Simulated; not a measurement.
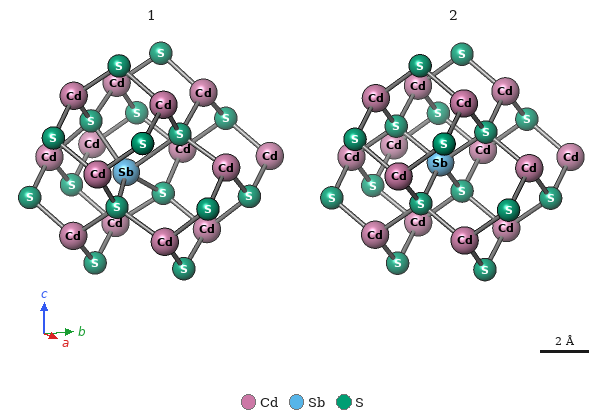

Two geometries of a defect cell of composition Cd$_{31}$SbS$_{32}$, drawn at one scale. One is the start of a relaxation, the other its converged end. The picture is a ball-and-stick view of the atoms within 5.8 Å of the atom that moves most (axes of the cell of the calculation (origin shifted)), seen slightly off an axis.

Method: DFT, PBEsol, PAW, plane waves. (plane-wave cutoff 420 eV; k-point mesh 1 × 1 × 1; mesh shifted by (0.25, 0.25, 0.25); collinear spin; atoms relaxed in a fixed cell; force threshold 0.03 eV/Å; at most 80 steps)

Q: Which one is relaxed?

A: Structure 1 is the relaxed one. The atom that moves furthest is the Sb atom (0.72 Å along [−1 −1 −1]). Largest moves by element: Sb 0.72 Å, S 0.27 Å, Cd 0.14 Å. The lattice vectors keep their values. Some distances before and after: S–Sb 2.531 → 3.057 Å, S–Sb 2.492 → 2.643 Å, S–Sb 2.544 → 2.641 Å, Cd–S 2.580 → 2.500 Å. Among the angles between lasting bonds that change: Cd–S–Sb 110.7° → 87.7°, Cd–S–Sb 108.6° → 87.7°, S–Sb–S 108.8° → 120.1°. Over 7 geometry steps the energy falls by 0.857 eV per cell of the calculation. The largest force component goes from 0.79 to 0.026 eV/Å. The program noted that the starting moments weren't kept. The run took 9.5 s on 1 × NVIDIA GB200 with 8 threads of Arm Neoverse-V2, peak memory 2.2 GiB.
